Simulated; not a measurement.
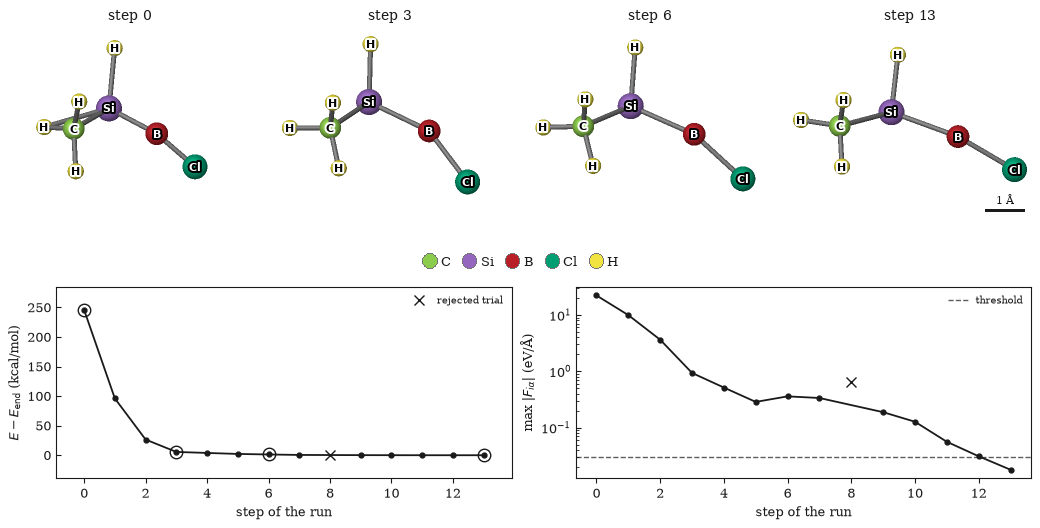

Frames of a relaxation of CH$_{4}$BClSi, marked on the history of the run. A ball-and-stick model, seen at a tilt.



The calculation used RKS PBE-D4/def2-SVP.

The input:
```yaml
crystal:
  periodic: [false, false, false]
  atoms:
    - {symbol: C, position_ang: [-0.215531, 0.797517, 0.459484]}
    - {symbol: Si, position_ang: [0.607815, -0.033180, -0.599838]}
    - {symbol: B, position_ang: [-0.272899, -1.242944, -0.486992]}
    - {symbol: Cl, position_ang: [-1.145630, -2.122234, -0.907396]}
    - {symbol: H, position_ang: [0.144204, 0.477939, 1.502418]}
    - {symbol: H, position_ang: [0.082841, 1.613619, 0.014641]}
    - {symbol: H, position_ang: [-1.385216, 0.824023, 0.477538]}
    - {symbol: H, position_ang: [2.184418, -0.314740, -0.459854]}
basis:
  gaussian: {orbitals: def2-SVP}
hamiltonian: {xc: pbe, dispersion: d4}
relax: {f_tol: 0.03, max_steps: 250}
```

Command:
```bash
dft run in.yaml --threads 2 --pin off --events-out ev --progress --plain --max-ram 4352MiB
```

Question: Describe the path.

Answer: The largest move after the best rigid fit is that of Cl4, 1.07 Å. Largest moves by element: Cl 1.07 Å, H 0.67 Å, B 0.57 Å, C 0.38 Å, Si 0.13 Å. Near-neighbour distances that change, for instance: Si2–Cl4 2.745 → 3.531 Å, Si2–H6 1.834 → 2.505 Å, B3–Cl4 1.308 → 1.703 Å, Si2–B3 1.501 → 1.888 Å. Bond angles that change, for instance: C1–Si2–B3 93.9° → 114.6°, Si2–C1–H6 88.6° → 109.1°, H5–C1–H6 123.4° → 108.6°. The energy falls by 245.7 kcal/mol in 12 accepted moves (13 points after the start). Largest force component: 22 eV/Å at the start, 0.018 eV/Å at the end. The line search rejected the trial step at point 8 of the run, counted from 0. From step 0 to 3: Cl4 moves most (0.55 Å), energy −240.1 kcal/mol. From step 3 to 6: Cl4 moves most (0.49 Å), energy −4.31 kcal/mol. From step 6 to 13: Cl4 moves most (0.41 Å), energy −1.29 kcal/mol.

| step | E − E(0), kcal/mol | largest force component, eV/Å | note |
| --- | --- | --- | --- |
| 0 | 0.00 | 22.1834 |  |
| 1 | -149.70 | 9.9323 |  |
| 2 | -219.20 | 3.6311 |  |
| 3 | -240.15 | 0.9343 |  |
| 4 | -241.88 | 0.5140 |  |
| 5 | -243.56 | 0.2858 |  |
| 6 | -244.46 | 0.3585 |  |
| 7 | -245.25 | 0.3353 |  |
| 8 | -245.09 | 0.6404 | rejected |
| 9 | -245.59 | 0.1879 |  |
| 10 | -245.67 | 0.1270 |  |
| 11 | -245.73 | 0.0560 |  |
| 12 | -245.74 | 0.0309 |  |
| 13 | -245.74 | 0.0178 |  |

Run time: the run behind this (8 atoms in its input) took 11 s on 2 threads of Intel Xeon 6975P-C. The host was shared with other jobs. The program was a development build.
